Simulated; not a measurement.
## Meshes and cutoff for the phonons of ZrGe (model cell, started as rocksalt type)

Aim: how dense must the meshes and how high the cutoff be for the phonons of ZrGe (model cell, started as rocksalt type)?

Method: DFT PBEsol, scalar-relativistic, plane waves, PAW.

The structure was built from a prototype and need not be the compound's stable phase.

**1. The starting structure**

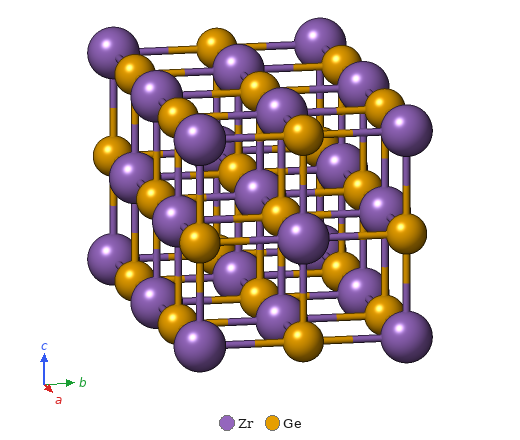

The cell as given, slightly off an axis (zirconium purple, germanium orange). 2×1×1 cells are drawn. This picture shows the conventional cell, with its axes. Some periodic images of atoms are drawn too.

**2. Relaxing to small forces for the phonons**

Phonons need a cell at rest on their own settings, so the relaxation is repeated with tight tolerances on forces and stress on the k mesh and occupations of the first response run.

Contents of input.yaml:

```yaml
crystal:
  lattice:
    - [0.0, 2.7064832108, 2.7064832108]
    - [2.7064832108, 0.0, 2.7064832108]
    - [2.7064832108, 2.7064832108, 0.0]
  atoms:
    - { symbol: Zr, position: [0.0, 0.0, 0.0] }
    - { symbol: Ge, position: [0.5, 0.5, 0.5] }
kpoints:
  mp_grid: { grid: [16, 16, 16] }
hamiltonian:
  xc: pbesol
scf:
  occupations: { method: methfessel_paxton, width: 0.2 }
output:
  forces: true
  stress: true
  eigenvalues: true
relax:
  adjacent_minimum: "off"
  f_tol: 0.001
  max_steps: 60
  cell: { stress_tol: 0.01 }
```

Started as:

```bash
$ dft run input.yaml --threads 8 --pin off --max-ram 14336MiB --backend cpu --events-out ev --progress --plain --runs-dir out
```

Numbers of over 12 decimals in the logs are rounded to 6 here.

The program printed:

```text
Engine: dft, x86_64-unknown-linux-gnu
Pseudopotentials: kind: paw
Pseudopotential: Zr, paw, valence charge 12, recommended cutoff 420 eV (normal), Zr.paw
Pseudopotential: Ge, paw, valence charge 14, recommended cutoff 420 eV (normal), Ge.paw
Functional definition: PBEsol
  exchange = pbesol_x
  correlation = pbesol_c
Crystal: 2 atoms, lattice volume = 39.650 Å³
[...]
--- Relaxed structure (3 steps of the walk, 2 accepted, 1 SCFs on fresh bases) ---
  F+E_penalty+E_count = -8383.75598397 eV   max|allowed force component| = 9.203e-30 eV/Å   (the final SCF, on the basis selected at the relaxed cell)
  cell:  # Å, volume = 39.6272 Å³
    - [0, 2.705959, 2.705959]
    - [2.705959, 0, 2.705959]
    - [2.705959, 2.705959, 0]
  atoms:
    - { symbol: Zr, position: [0, 0, 0] }
    - { symbol: Ge, position: [0.5, 0.5, 0.5] }
[key lines of the parts left out:]
SCF converged after 4 iterations
Free energy (F): -8383.755984 eV
Fermi energy:    13.197394 eV
P = ⅓ Tr σ = -0.0001 GPa (-0.001 kbar)
```

Wall time 6.1 s (8 threads of AMD EPYC 7R43, shared host); peak memory 0.5 GiB; 38 s of CPU time.

Little changed from the start: no atom moved by 0.005 Å and no cell edge by 0.1 %.

This step gave:

* pressure: -5.31e-5 GPa
* volume per atom: 19.81 Å³
* gap on the k-mesh: 0 eV

The forces vanish by symmetry and the pressure is 0.000 GPa, within the tolerances set. The cell now holds 19.81 Å³/atom.

**3. Phonons on a q mesh**

Stability and thermal properties need the whole zone. Linear response on a 4×4×4 q mesh gives force constants as far as a supercell of that size would.

Contents of input.yaml:

```yaml
crystal:
  lattice:
    - [0.0, 2.7059586679, 2.7059586679]
    - [2.7059586679, 0.0, 2.7059586679]
    - [2.7059586679, 2.7059586679, 0.0]
  atoms:
    - { symbol: Zr, position: [0.0, 0.0, 0.0] }
    - { symbol: Ge, position: [0.5, 0.5, 0.5] }
kpoints:
  mp_grid: { grid: [16, 16, 16] }
hamiltonian:
  xc: pbesol
scf:
  occupations: { method: methfessel_paxton, width: 0.2 }
output:
  eigenvalues: true
phonons:
  method: dfpt
  qmesh: [4, 4, 4]
  temperatures: { t_max: 1000, t_step: 50 }
  qpath:
    path:
      - [[0.0, 0.0, 0.0], [0.5, 0.0, 0.5], [0.625, 0.25, 0.625]]
      - [[0.375, 0.375, 0.75], [0.0, 0.0, 0.0], [0.5, 0.5, 0.5], [0.5, 0.25, 0.75], [0.5, 0.0, 0.5]]
    npoints: 10
```

The program printed:

```text
[...]
Crystal: 2 atoms, lattice volume = 39.627 Å³
Basis set: ecut = 420 eV, 749 PW (Γ), exchange–correlation on 54×54×54 points (8 copies of the dense FFT grid, shifted against one another)
Bands: 17, of which v1, the nominal top of the filled ones, is band 13 counted from 1 (12 counted from 0)
Symmetry: 48 space group operations
k-points: 145 of 4096
[...]
SCF iter   1: F=—  HF=-8383.757572 eV  |F-HF|=—  |Δ(HF+E_count)|=         —  Δρ=3.51e-3  dr2=4.61e-3  ethr=1.77e-3  ⟨swp⟩=4.9  Hψ=10293  notcnv=0
[...]
SCF iter   9: F=-8383.755984 eV  HF=-8383.755984 eV  |F-HF|=3.64e-12  |Δ(HF+E_count)|=  1.46e-11  S|Δr|=    0.00e0  Δρ=8.42e-8  dr2=1.29e-12  ethr=1.00e-12  ⟨swp⟩=5.0  Hψ=10641  notcnv=0
SCF 1 converged in 9 iterations: F = -8383.755984 eV  dr2 = 1.29e-12
[...]
SCF iter   3: F=-8383.755984 eV  HF=-8383.755984 eV  |F-HF|=3.64e-12  |Δ(HF+E_count)|=  3.64e-12  S|Δr|=    0.00e0  Δρ=7.05e-8  dr2=7.61e-13  ethr=1.00e-12  ⟨swp⟩=2.0  Hψ=6231  notcnv=0
SCF 2 converged in 3 iterations: F = -8383.755984 eV  dr2 = 7.61e-13
phonons: the bands overlap, so this run is a metal and interpolates without the dipole-dipole term. If the crystal is really an insulator or semiconductor, its LO-TO splitting is missing
NSCF: frozen V_eff on 145 k-points
[...]
DFPT response loops at q = (0, 0, 0) (fractional): preconditioner auto → Kerker (q_TF=auto, 2.543 Å⁻¹) (partly filled bands, converged f_vac=0.000); β = 1.00, the filter's whole step (`scf.mixing.beta` (0.50) is not read by the response loops under this deck's `scf.mixing.preconditioner`; to damp them name `kerker` or `kerker_dos`, under which they read `scf.mixing.beta`, and type it under 1.00, their step now; both keys bind the ground state too); Broyden in place of MSR1
[...]
SCF converged after 9 iterations
[...]
Free energy (F): -8383.755984 eV
[...]
Internal energy: -8383.756726 eV  (E = F + TS)
E sigma→0 (E₀):  -8383.756169 eV
Entropy (-TS):   0.000742 eV (0.371 meV/atom)
Fermi energy:    13.197394 eV
[...]
--- Band table (eV; the first three rows and the last of 145) ---
  k-point 0: bands = [... 9 lower, 2.8013, 13.3334, 13.3334, 13.3334, 14.1811, 14.1811, 15.5964, 15.5964]
  k-point 1: bands = [... 9 lower, 2.8675, 13.1158, 13.3091, 13.3091, 13.8865, 13.8865, 15.5133, 16.0572]
  k-point 2: bands = [... 9 lower, 3.0630, 12.5242, 12.9601, 12.9601, 13.7687, 13.7687, 15.3718, 16.9431]
  k-point 144: bands = [... 9 lower, 5.0712, 10.5568, 10.5568, 10.8778, 15.5852, 15.5852, 16.3173, 16.4083]
--- Phonons (Γ-DFPT): 2 representative perturbations + reference (Σ response iterations 6) ---
  ASR residual: 1.899e-5 → 0.000e0 eV/Å²; symmetrization residual: 2.265e-6 eV/Å²
  ASR residual per site (eV/Å²): 1.90e-5 2.62e-6
  Γ frequencies (cm⁻¹): 0.00 0.00 0.00 252.20 252.20 252.20
--- Phonons (arbitrary-q DFPT): 8 irreducible q on the 4×4×4 mesh ---
  q = [0.0000, 0.0000, 0.0000] (star 1, of the zone-centre solve; hermiticity 4.79e-7, symmetrization 1.05e-12): -0.00 -0.00 0.00 252.20 252.20 252.20
  q = [0.0000, 0.0000, 0.2500] (star 8, 2 solved perturbations on 2176 of 4096 k-point pairs; hermiticity 3.91e-7, symmetrization 4.87e-13): 97.95 97.95 125.95 234.48 234.48 247.23
[...]
q = [0.0000, 0.2500, 0.2500] (star 6, 4 solved perturbations in 3616 linear systems a pass and spin channel, the states on 1160 of 4096 k-point pairs; hermiticity 6.15e-7, symmetrization 1.93e-13): 64.63 64.63 170.71 207.32 243.58 243.58
[...]
sum rule: each row above includes the acoustic sum rule's correction from the zone centre's row sums; it moved no ω² by more than (0.24 cm⁻¹)²
  mesh force constants: q→R imaginary residual 5.00e-18; ASR residual 1.899e-5 → 0.000e0 eV/Å²; symmetrization residual 7.105e-15 eV/Å²
  interpolated dispersion: 62 rows × 6 modes
  density of states and harmonic sums: on the 20×20×20 q-mesh, interpolated from the force constants of a 4×4×4 supercell (no non-analytic term)
  largest difference from the sums on the solved wave vectors: F 1.22e-2 eV, S 1.62e-5 and C_V 4.01e-6 eV/K
  zero-point energy: 0.067403 eV/cell   skipped modes (ω ≤ 0): 3   left out of the sums: 6.25e-5 of the cell's modes: C_V's classical limit lies that fraction below 3 k_B per atom; for a crystal, a wire or a layer, F and S can be off by more, and a phonons.interpolated_qmesh denser along its periods is the remedy for the sampling
```

It took 8.3 min on 8 threads; peak memory 6.4 GiB; 58 min of CPU time.

The column dr2 measures how far the density is from self-consistency, as an energy; F and HF (Harris–Foulkes) agree once it is small.

This step gave:

```yaml
sum_rule_residual_before_enforcement: 1.90e-5 eV/Å²
lowest_frequency_on_the_path: 0 cm⁻¹
point_group: m-3m
highest_frequency_on_the_path_or_at_a_solved_wavevector: 252.2 cm⁻¹
mean_frequency: 181.2 cm⁻¹
debye_temperature_second_moment: 353 K
logarithmic_mean_frequency: 169.9 cm⁻¹
highest_optical_mode_at_the_zone_centre_no_lo_to_term: 252.2 cm⁻¹
lowest_optical_zone_centre_mode: 252.2 cm⁻¹
lowest_mode_on_the_q_mesh_acoustic_modes_at_gamma_apart: 64.63 cm⁻¹
zero_point_energy_per_atom: 33.7 meV
heat_capacity_at_300_k: 23.30 J/(mol atoms K)
vibrational_entropy_at_300_k: 30.89 J/(mol atoms K)
```

Frequencies (cm⁻¹) solved at each irreducible wavevector; negative means imaginary. Frequencies by wavevector, by row:

| q in reciprocal lattice units | star | mode 1 | mode 2 | mode 3 | mode 4 | mode 5 | mode 6 |
| --- | --- | --- | --- | --- | --- | --- | --- |
| 0 0 0 | 1 | 0 | 0 | 0 | 252.2 | 252.2 | 252.2 |
| 0 0 0.25 | 8 | 98 | 98 | 126 | 234.5 | 234.5 | 247.2 |
| 0 0 -0.5 | 4 | 167.2 | 167.2 | 197.5 | 197.5 | 218 | 219.2 |
| 0 0.25 0.25 | 6 | 64.6 | 64.6 | 170.7 | 207.3 | 243.6 | 243.6 |
| 0 0.25 -0.5 | 24 | 132.5 | 136.4 | 151.1 | 224.2 | 230.1 | 244 |
| 0 0.25 -0.25 | 12 | 84.3 | 163.4 | 198.3 | 204.4 | 214.5 | 247.3 |
| 0 -0.5 -0.5 | 3 | 99.1 | 99.1 | 100.9 | 239.1 | 239.1 | 241.9 |
| 0.25 -0.5 -0.25 | 6 | 104.7 | 104.7 | 188.2 | 208.9 | 243.4 | 243.4 |

Interpolated from a 4×4×4 q mesh. The phonon branches at the labelled points (cm⁻¹):

| point | branch 1 | branch 2 | branch 3 | branch 4 | branch 5 | branch 6 |
| --- | --- | --- | --- | --- | --- | --- |
| Γ | 0 | 0 | 0 | 252 | 252 | 252 |
| X | 99 | 99 | 101 | 239 | 239 | 242 |
| U | 106 | 140 | 145 | 221 | 243 | 245 |
| jump to K | 106 | 140 | 145 | 221 | 243 | 245 |
| Γ | 0 | 0 | 0 | 252 | 252 | 252 |
| L | 167 | 167 | 198 | 198 | 218 | 219 |
| W | 105 | 105 | 188 | 209 | 243 | 243 |
| X | 99 | 99 | 101 | 239 | 239 | 242 |

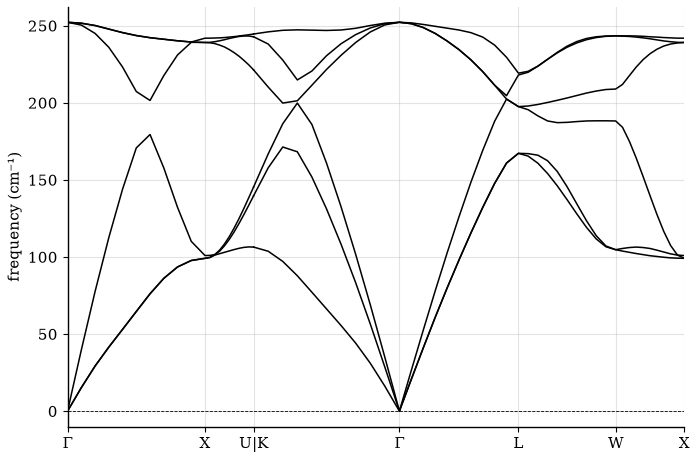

Phonon branches along the path.

Symmetry leaves 8 wavevectors to solve. The lowest mode among them, the acoustic zeros apart, lies at q = (0, 0.25, 0.25) and is real, 64.6 cm⁻¹.

**4. Another q mesh, q mesh 2×2×2**

The q mesh is changed to 2×2×2, to see how far the force constants must reach.

input.yaml: that of step 3 with these lines changed.

```diff
@@ -18,3 +18,3 @@
   method: dfpt
-  qmesh: [4, 4, 4]
+  qmesh: [2, 2, 2]
   temperatures: { t_max: 1000, t_step: 50 }
```

The program printed:

```text
[...]
Crystal: 2 atoms, lattice volume = 39.627 Å³
Basis set: ecut = 420 eV, 749 PW (Γ), exchange–correlation on 54×54×54 points (8 copies of the dense FFT grid, shifted against one another)
Bands: 17, of which v1, the nominal top of the filled ones, is band 13 counted from 1 (12 counted from 0)
Symmetry: 48 space group operations
k-points: 145 of 4096
[...]
k-point 144: bands = [... 9 lower, 5.0712, 10.5568, 10.5568, 10.8778, 15.5852, 15.5852, 16.3173, 16.4083]
[...]
ASR residual: 1.899e-5 → 0.000e0 eV/Å²; symmetrization residual: 2.265e-6 eV/Å²
  ASR residual per site (eV/Å²): 1.90e-5 2.62e-6
  Γ frequencies (cm⁻¹): 0.00 0.00 0.00 252.20 252.20 252.20
--- Phonons (arbitrary-q DFPT): 3 irreducible q on the 2×2×2 mesh ---
[...]
interpolated dispersion: 62 rows × 6 modes
[...]
[key lines of the parts left out:]
SCF converged after 9 iterations
Free energy (F): -8383.755984 eV
Fermi energy:    13.197394 eV
```

The job ended after 76 s (8 threads; peak memory 2.1 GiB).

The mean frequency is 180.9 cm⁻¹, -0.3 cm⁻¹ against the base run.

**5. Another q mesh, k-mesh 18×18×18, q mesh 3×3×3**

The q mesh is changed to 3×3×3, to see how far the force constants must reach; the k mesh is 18×18×18, against 16×16×16 in the base run, so that the q mesh divides it.

input.yaml: that of step 4 with these lines changed.

```diff
@@ -9,3 +9,3 @@
 kpoints:
-  mp_grid: { grid: [16, 16, 16] }
+  mp_grid: { grid: [18, 18, 18] }
 hamiltonian:
@@ -18,3 +18,3 @@
   method: dfpt
-  qmesh: [2, 2, 2]
+  qmesh: [3, 3, 3]
   temperatures: { t_max: 1000, t_step: 50 }
```

The program printed:

```text
[...]
Crystal: 2 atoms, lattice volume = 39.627 Å³
Basis set: ecut = 420 eV, 749 PW (Γ), exchange–correlation on 54×54×54 points (8 copies of the dense FFT grid, shifted against one another)
Bands: 17, of which v1, the nominal top of the filled ones, is band 13 counted from 1 (12 counted from 0)
Symmetry: 48 space group operations
k-points: 195 of 5832
[...]
k-point 194: bands = [... 9 lower, 5.0550, 10.4959, 10.6333, 10.9334, 15.3313, 15.8028, 16.3172, 16.3952]
[...]
ASR residual: 2.022e-5 → 0.000e0 eV/Å²; symmetrization residual: 3.865e-7 eV/Å²
  ASR residual per site (eV/Å²): 2.02e-5 1.25e-8
  Γ frequencies (cm⁻¹): 0.00 0.00 0.00 252.24 252.24 252.24
--- Phonons (arbitrary-q DFPT): 4 irreducible q on the 3×3×3 mesh ---
[...]
interpolated dispersion: 62 rows × 6 modes
[...]
[key lines of the parts left out:]
SCF converged after 9 iterations
Free energy (F): -8383.756178 eV
Fermi energy:    13.191542 eV
```

Run time: 4.6 min. Hardware: 8 threads; peak memory 5 GiB; 32 min of CPU time.

The mean frequency is 180.9 cm⁻¹, -0.3 cm⁻¹ against the base run, whose k mesh differs too.

**6. Another q mesh, k-mesh 18×18×18, q mesh 6×6×6**

The q mesh is changed to 6×6×6, to see how far the force constants must reach; the k mesh is 18×18×18, against 16×16×16 in the base run, so that the q mesh divides it.

input.yaml: that of step 5 with these lines changed.

```diff
@@ -18,3 +18,3 @@
   method: dfpt
-  qmesh: [3, 3, 3]
+  qmesh: [6, 6, 6]
   temperatures: { t_max: 1000, t_step: 50 }
```

The program printed:

```text
Engine: dft, x86_64-unknown-linux-gnu
Pseudopotentials: kind: paw
Pseudopotential: Zr, paw, valence charge 12, recommended cutoff 420 eV (normal), Zr.paw
Pseudopotential: Ge, paw, valence charge 14, recommended cutoff 420 eV (normal), Ge.paw
Functional definition: PBEsol
  exchange = pbesol_x
  correlation = pbesol_c
Crystal: 2 atoms, lattice volume = 39.627 Å³
Basis set: ecut = 420 eV, 749 PW (Γ), exchange–correlation on 54×54×54 points (8 copies of the dense FFT grid, shifted against one another)
Bands: 17, of which v1, the nominal top of the filled ones, is band 13 counted from 1 (12 counted from 0)
Symmetry: 48 space group operations
k-points: 195 of 5832
Non-local potential: Zr, projectors of the file, l = 0: 3, l = 1: 2, l = 2: 2, l = 3: 2
Non-local potential: Ge, projectors of the file, l = 0: 2, l = 1: 2, l = 2: 3, l = 3: 1
PAW form: soft (Blöchl's): semilocal exchange-correlation on the pseudo side does not see the compensation charge
PAW frozen core: Zr, regenerated for the run's functional, and the local potential with it (the file was generated under x = pbe(κ = 0.804, μ = 0.219515), c = pbe(β = 0.066725))
PAW frozen core: Ge, regenerated for the run's functional, and the local potential with it (the file was generated under x = pbe(κ = 0.804, μ = 0.219515), c = pbe(β = 0.066725))
PAW one-centre angular grid: Zr, 590 points (default); XC on 64 Gauss nodes
PAW one-centre angular grid: Ge, 590 points (default); XC on 64 Gauss nodes
Initial density: superposition of atomic densities (neutral atoms: chi_scale 0, normalization atom), corrected by the library's trained network
Initial wavefunctions: pseudopotential atomic-orbital guess
Functional: x = pbesol(κ = 0.804, μ = 0.123457), c = pbesol(β = 0.046)
SCF iter   1: F=—  HF=-8383.757763 eV  |F-HF|=—  |Δ(HF+E_count)|=         —  Δρ=3.53e-3  dr2=4.64e-3  ethr=1.77e-3  ⟨swp⟩=4.9  Hψ=13856  notcnv=0
preconditioner: auto → Kerker (q_TF=auto, 2.543 Å⁻¹)  [metal: Δε(μ)=0.056 eV  Ē_g=20.698 eV  σ=0.200 eV  W_gap=0.23  n_scr=14 (ndim 8)  ℏωp=28.9 eV  f_vac=0.000  D(μ)=0.44/eV (n_scr^D=0)]
SCF iter   2: F=—  HF=-8383.756474 eV  |F-HF|=—  |Δ(HF+E_count)|=   1.29e-3  S|Δr|=    0.00e0  Δρ=1.96e-3  dr2=1.25e-3  ethr=1.78e-5  ⟨swp⟩=2.1  Hψ=6186  notcnv=0
SCF iter   3: F=—  HF=-8383.756184 eV  |F-HF|=—  |Δ(HF+E_count)|=   2.90e-4  S|Δr|=    0.00e0  Δρ=3.17e-4  dr2=2.83e-5  ethr=4.81e-6  ⟨swp⟩=2.0  Hψ=4088  notcnv=0
SCF iter   4: F=—  HF=-8383.756185 eV  |F-HF|=—  |Δ(HF+E_count)|=   1.35e-6  S|Δr|=    0.00e0  Δρ=1.45e-4  dr2=4.71e-6  ethr=1.09e-7  ⟨swp⟩=2.0  Hψ=5085  notcnv=0
SCF iter   5: F=—  HF=-8383.756178 eV  |F-HF|=—  |Δ(HF+E_count)|=   7.07e-6  S|Δr|=    0.00e0  Δρ=4.67e-5  dr2=9.90e-7  ethr=1.81e-8  ⟨swp⟩=2.0  Hψ=5041  notcnv=0
SCF iter   6: F=—  HF=-8383.756178 eV  |F-HF|=—  |Δ(HF+E_count)|=   2.52e-7  S|Δr|=    0.00e0  Δρ=1.34e-5  dr2=5.99e-8  ethr=3.81e-9  ⟨swp⟩=2.0  Hψ=5018  notcnv=0
SCF iter   7: F=—  HF=-8383.756178 eV  |F-HF|=—  |Δ(HF+E_count)|=   2.02e-8  S|Δr|=    0.00e0  Δρ=2.56e-6  dr2=2.21e-9  ethr=2.31e-10  ⟨swp⟩=2.0  Hψ=5021  notcnv=0
SCF iter   8: F=—  HF=-8383.756178 eV  |F-HF|=—  |Δ(HF+E_count)|=  1.55e-10  S|Δr|=    0.00e0  Δρ=4.29e-7  dr2=4.45e-11  ethr=8.49e-12  ⟨swp⟩=2.0  Hψ=5068  notcnv=0
SCF iter   9: F=-8383.756178 eV  HF=-8383.756178 eV  |F-HF|=1.82e-12  |Δ(HF+E_count)|=  1.27e-11  S|Δr|=    0.00e0  Δρ=7.97e-8  dr2=1.20e-12  ethr=1.00e-12  ⟨swp⟩=5.0  Hψ=14306  notcnv=0
SCF 1 converged in 9 iterations: F = -8383.756178 eV  dr2 = 1.20e-12
[...]
eigensolver tolerance schedule: the retry pair's looser diagonalisation over-reported the residual by 3559511.88 of it (diagonalisation noise at an unbounded share of the residual, at the tolerance the schedule requests for it); recorded, not acted on — ethr = c·dr2/N_el stays at c = 1.0e-1
[...]
SCF 2 converged in 3 iterations: F = -8383.756178 eV  dr2 = 9.84e-13
phonons: the bands overlap, so this run is a metal and interpolates without the dipole-dipole term. If the crystal is really an insulator or semiconductor, its LO-TO splitting is missing
NSCF: frozen V_eff on 195 k-points
NSCF: frozen V_eff on 480 k-points
DFPT response loops at q = (0, 0, 0) (fractional): preconditioner auto → Kerker (q_TF=auto, 2.543 Å⁻¹) (partly filled bands, converged f_vac=0.000); β = 1.00, the filter's whole step (`scf.mixing.beta` (0.50) is not read by the response loops under this deck's `scf.mixing.preconditioner`; to damp them name `kerker` or `kerker_dos`, under which they read `scf.mixing.beta`, and type it under 1.00, their step now; both keys bind the ground state too); Broyden in place of MSR1
NSCF: frozen V_eff on 6156 k-points
DFPT response loops at q = (0, 0, 0.166667) (fractional): mixed as the last ones told, above
NSCF: frozen V_eff on 6156 k-points
DFPT response loops at q = (0, 0, 0.333333) (fractional): mixed as the last ones told, above
NSCF: frozen V_eff on 3100 k-points
DFPT response loops at q = (0, 0, -0.5) (fractional): mixed as the last ones told, above
NSCF: frozen V_eff on 3258 k-points
DFPT response loops at q = (0, 0.166667, 0.166667) (fractional): mixed as the last ones told, above
NSCF: frozen V_eff on 11664 k-points
DFPT response loops at q = (0, 0.166667, 0.333333) (fractional): mixed as the last ones told, above
NSCF: frozen V_eff on 11664 k-points
DFPT response loops at q = (0, 0.166667, -0.5) (fractional): mixed as the last ones told, above
NSCF: frozen V_eff on 11664 k-points
DFPT response loops at q = (0, 0.166667, -0.333333) (fractional): mixed as the last ones told, above
NSCF: frozen V_eff on 6156 k-points
DFPT response loops at q = (0, 0.166667, -0.166667) (fractional): mixed as the last ones told, above
NSCF: frozen V_eff on 3258 k-points
DFPT response loops at q = (0, 0.333333, 0.333333) (fractional): mixed as the last ones told, above
```

Wall time 16 min (8 threads); peak memory 7.8 GiB.

The run was cut off at the time limit after its SCF cycle had converged; no result of it is taken.

The program's message: “Warning: RAYON”

(Part 1 of 3 ends here.)

[Logs are printed without paths, hosts, clocks, repeated set-up lines and the standing remarks that a program may print on its own settings, such as how far it seeks lower states.]

[Hosts, paths, dates, database ids (printed as entryN), source tags and the programs' standing remarks are cut or masked in the printed files.]
